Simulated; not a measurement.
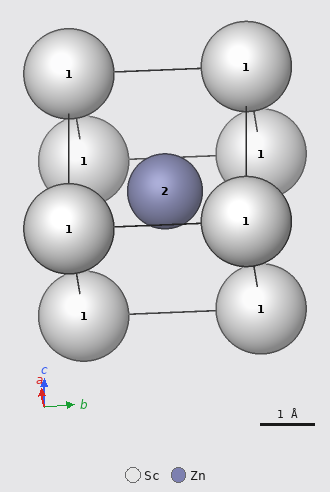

*The input geometry (spheres-only view of the cell of the calculation, seen at an oblique angle; atoms are numbered from 1 in the order of the input).*

**ScZn: single-point calculation**

The run: single-point calculation of ScZn (Pm-3m, 2 atoms in the cell). Method and program: DFT PBEsol, scalar-relativistic, plane waves, PAW, no spin polarisation.

It belongs to a series of runs on one base structure; here: volume 18.667 Å³/atom. Figures and captions count atoms from 1; the log counts them from 0 in places.

Input
```yaml
crystal:
  lattice:
    - [3.3422469592, 0.0, 0.0]
    - [0.0, 3.3422469592, 0.0]
    - [0.0, 0.0, 3.3422469592]
  atoms:
    - { symbol: Sc, position: [0.0, 0.0, 0.0] }
    - { symbol: Zn, position: [0.5, 0.5, 0.5] }
basis:
  ecutwfc: 420
  ecutrho_ratio: 4
kpoints:
  mp_grid: { grid: [10, 10, 10] }
hamiltonian:
  xc: pbesol
scf:
  occupations: { method: gaussian, width: 0.05 }
output:
  forces: true
  stress: true
  eigenvalues: true
```

Run as:
```bash
dft run input.yaml --threads 4 --pin off --max-ram 8192MiB --backend cpu --events-out ev --progress --plain --runs-dir out
```

What the program printed
```
Engine: dft, aarch64-unknown-linux-gnu
Pseudopotentials: kind: paw
Pseudopotential: Sc, paw, valence charge 11, recommended cutoff 420 eV (normal), Sc.paw
Pseudopotential: Zn, paw, valence charge 12, recommended cutoff 420 eV (normal), Zn.paw
Functional definition: PBEsol
  exchange = pbesol_x
  correlation = pbesol_c
Crystal: 2 atoms, lattice volume = 37.335 Å³
Basis set: ecut = 420 eV, 739 PW (Γ), exchange–correlation on 48×48×48 points (8 copies of the dense FFT grid, shifted against one another)
Bands: 16, of which v1, the nominal top of the filled ones, is band 12 counted from 1 (11 counted from 0)
Symmetry: 48 space group operations
Space group: Pm-3m (ITA 221), of the structure as read, at distance tolerance 3.3e-5 Å
k-points: 56 of 1000
Non-local potential: Sc, projectors of the file, l = 0: 3, l = 1: 2, l = 2: 3, l = 3: 1
Non-local potential: Zn, projectors of the file, l = 0: 2, l = 1: 2, l = 2: 3, l = 3: 1
PAW form: soft (Blöchl's): semilocal exchange-correlation on the pseudo side does not see the compensation charge
PAW frozen core: Sc, regenerated for the run's functional, and the local potential with it (the file was generated under x = pbe(κ = 0.804, μ = 0.2195149727645171), c = pbe(β = 0.06672455060314922))
PAW frozen core: Zn, regenerated for the run's functional, and the local potential with it (the file was generated under x = pbe(κ = 0.804, μ = 0.2195149727645171), c = pbe(β = 0.06672455060314922))
PAW one-centre angular grid: Sc, 590 points (default); XC on 64 Gauss nodes
PAW one-centre angular grid: Zn, 590 points (default); XC on 64 Gauss nodes
Initial density: superposition of atomic densities (neutral atoms: chi_scale 0, normalization atom), corrected by the library's trained network
Initial wavefunctions: pseudopotential atomic-orbital guess
Functional: x = pbesol(κ = 0.804, μ = 0.12345679012345678), c = pbesol(β = 0.046)
SCF iter   1: F=—  HF=-5393.040288 eV  |F-HF|=—  |Δ(HF+E_count)|=         —  Δρ=5.80e-3  dr2=1.54e-2  ethr=1.77e-3  ⟨swp⟩=5.1  Hψ=4153  notcnv=0
preconditioner: auto → none  [insulator: Δε(μ)=0.060 eV  Ē_g=7.712 eV  σ=0.050 eV  W_gap=0.60  n_scr=6 (ndim 8)  ℏωp=23.5 eV  f_vac=0.000  D(μ)=1.34/eV (n_scr^D=6)  ε∞_Penn≈10.3]
SCF iter   2: F=—  HF=-5393.035843 eV  |F-HF|=—  |Δ(HF+E_count)|=   4.45e-3  Δρ=2.58e-3  dr2=3.21e-3  ethr=6.70e-5  ⟨swp⟩=2.0  Hψ=2169  notcnv=0  defer=13
SCF iter   3: F=—  HF=-5393.034994 eV  |F-HF|=—  |Δ(HF+E_count)|=   8.48e-4  Δρ=9.37e-4  dr2=1.80e-4  ethr=1.40e-5  ⟨swp⟩=2.1  Hψ=1616  notcnv=0  defer=13
SCF iter   4: F=—  HF=-5393.034985 eV  |F-HF|=—  |Δ(HF+E_count)|=   8.91e-6  Δρ=5.08e-4  dr2=5.78e-5  ethr=7.82e-7  ⟨swp⟩=2.0  Hψ=1288  notcnv=0  defer=13
SCF iter   5: F=—  HF=-5393.034936 eV  |F-HF|=—  |Δ(HF+E_count)|=   5.00e-5  Δρ=5.65e-5  dr2=7.35e-7  ethr=2.52e-7  ⟨swp⟩=2.0  Hψ=1202  notcnv=0  defer=13
SCF iter   6: F=-5393.034936 eV  HF=-5393.034936 eV  |F-HF|=5.59e-8  |Δ(HF+E_count)|=   3.29e-8  Δρ=1.32e-5  dr2=4.96e-8  ethr=4.35e-10  ⟨swp⟩=5.7  Hψ=4078  notcnv=0
SCF 1 converged in 6 iterations: F = -5393.034936 eV  dr2 = 4.96e-8
  greatest PAW one-centre occupation: 0.998 electrons in one spin orbital (limit 2), on the Sc atom at site 0 (counted from 0), in its partial waves of l = 0
SCF converged after 6 iterations
Free energy (F): -5393.034936 eV
Harris-Foulkes:  -5393.034936 eV  (|F-HF|=5.59e-8)
Internal energy: -5393.032795 eV  (E = F + TS)
E sigma→0 (E₀):  -5393.033865 eV
Entropy (-TS):   -0.002141 eV (-1.070 meV/atom)
Fermi energy:    10.487531 eV
--- Per-component energies (eV) ---
  E_band       = -108.618051
  E_kinetic    = 392.128063
  E_local      = -2382.360229  (includes V_loc(G=0)·N_el)
  E_nonlocal   = 692.426604
  E_hartree    = 937.067223
  E_xc         = -240.458914
  E_vxc        = -182.830710  (∫ρ·V_xc dr)
  E_paw        = -2716.998604  (= ΣΔE_a)
  E_vpaw       = -502.121989  (= ΣTr[D̂ρ^β])
  E_aug_tail   = -0.000289  (compensation charges beyond the density's cutoff)
  E_ewald      = -2075.763030
  E_core_change = 0.926380  (= ΣΔE_core)
  E_smearing   = -0.002141  (= −TS)
  E_closure    = 0.000000  (closes the sum)
  Σ components = -5393.034936   (vs F -5393.034936, Δ=0.00e0)
--- Forces (eV/Å), atoms counted from 1 ---
  atom   1  Sc    -0.00000000    -0.00000000     0.00000000
  atom   2  Zn     0.00000000     0.00000000     0.00000000
  max |Σ_I F_I| component: 4.79e-29 eV/Å
--- Stress (GPa, compression-positive) ---
       -2.811609      -0.000000       0.000000
        0.000000      -2.811609       0.000000
        0.000000       0.000000      -2.811609
  P = ⅓ Tr σ = -2.8116 GPa (-28.116 kbar)
--- Band table (eV; the first three rows and the last of 56) ---
  k-point 0: bands = ["-38.9796", "-17.6131", "-17.6131", "-17.6131", "2.8397", "3.3712", "3.3712", "3.6697", "3.6697", "3.6697", "10.5624", "10.5624", "13.4051", "13.4051", "13.4051", "15.8861"]
  k-point 1: bands = ["-38.9781", "-17.6311", "-17.6116", "-17.6116", "2.9878", "3.3798", "3.3967", "3.6631", "3.6631", "3.6724", "10.5019", "10.5861", "13.1197", "13.1197", "13.4073", "15.2395"]
  k-point 2: bands = ["-38.9742", "-17.6778", "-17.6077", "-17.6077", "3.3402", "3.4024", "3.5494", "3.6460", "3.6460", "3.6797", "10.1299", "10.6505", "12.5859", "12.5859", "13.4128", "14.3146"]
  k-point 55: bands = ["-38.9335", "-17.7493", "-17.7493", "-17.7493", "3.4634", "3.4634", "3.4634", "3.8520", "3.8520", "8.7945", "8.7945", "8.7945", "11.2544", "14.1908", "14.1908", "15.4745"]
```

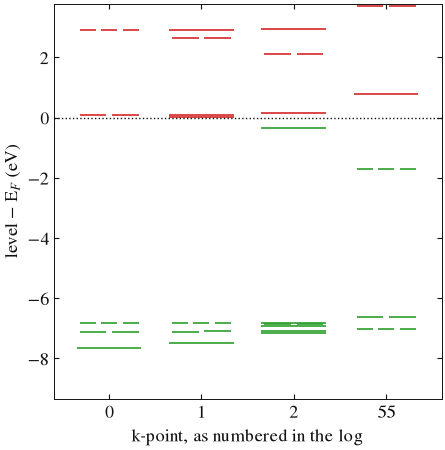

*Kohn–Sham levels near the Fermi level (dotted) at the few k-points that the log prints; levels within 0.02 eV of each other stand side by side.*

The system is metallic on the full mesh.

Results in brief

| quantity | value |
| --- | --- |
| outcome | converged |
| space group (tolerance 0.01 Å) | Pm-3m (221) |
| electrons treated | 23 |
| free energy | −5393.0349 eV |
| Fermi energy | 10.488 eV |
| gap on the k-point mesh | none (metallic) |
| pressure | −2.81 GPa |
| largest force (length of the vector) | under 0.001 eV/Å |
| hardware | 4 threads of Arm Neoverse V1, 24 GiB of memory available, shared host |
| wall time | 0.75 s (CPU time 2.3 s) |
| peak memory | 0.34 GiB |
